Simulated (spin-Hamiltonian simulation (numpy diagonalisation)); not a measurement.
# A muon and two ¹H nuclei

Without an applied field, a muon's spin precesses in the fields of nearby nuclear moments. The curve is computed for a muon at rest with two ¹H nuclei 1.62 Å away that it sees at an angle of 117°, averaged over a powder.

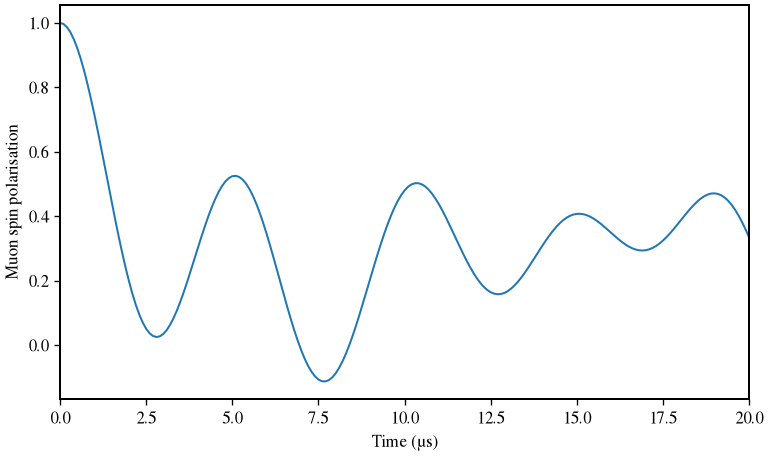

The polarisation first falls to 0.03 at 2.8 µs. The beat pattern contains several frequencies, the strongest near 0.20 and 0.17 MHz. They scale with the dipolar frequency (μ₀/4π) h γ_μ γ_n / r³, 0.090 MHz for the ¹H nuclei, and so with 1/r³: with all distances 1 % longer the oscillation would be about 3 % slower.
